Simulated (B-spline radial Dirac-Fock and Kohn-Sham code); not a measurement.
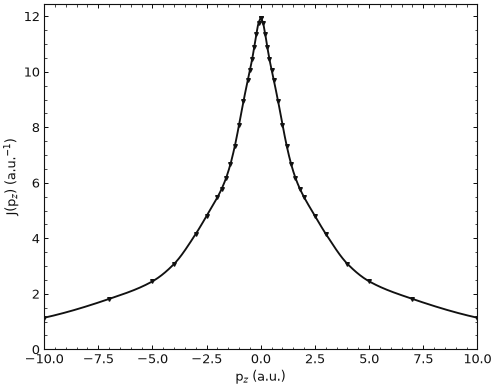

The total Compton profile J(pz). Species: Am⁺ in the configuration [Rn] 5f5 6d2 7s1, which is not the ground configuration. Level of theory: the impulse approximation on the Dirac–Fock momentum density (average of configuration); calculated with a radial B-spline solver.

> What is the peak value?

J(0) = 11.9 a.u.⁻¹.

> What is the half width at half maximum?

About 1.7 a.u.
